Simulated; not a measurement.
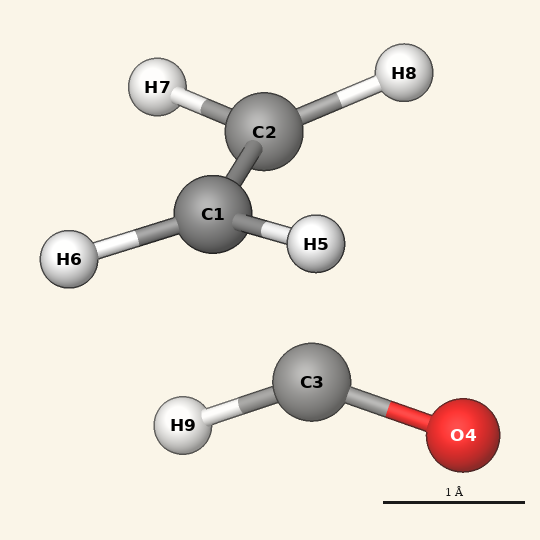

Numbered structure. Charge +1, singlet. The geometry was computed by an optimisation with PBE0-D4/def2-TZVP. No frequency run is at hand to confirm it as a minimum.

Estimate the angles C2–C1–H5, C2–C1–H6, C1–C2–H7, C1–C2–H8, O4–C3–H9.

| angle | degrees |
| --- | --- |
| C2–C1–H5 | 121.2 |
| C2–C1–H6 | 121.5 |
| C1–C2–H7 | 120.2 |
| C1–C2–H8 | 120.3 |
| O4–C3–H9 | 136.5 |

Timing: the PBE0-D4/def2-TZVP run behind this (9 atoms in its input) took 47 s on 2 threads of Arm Neoverse V1. The host was shared with other jobs. The program was a development build.
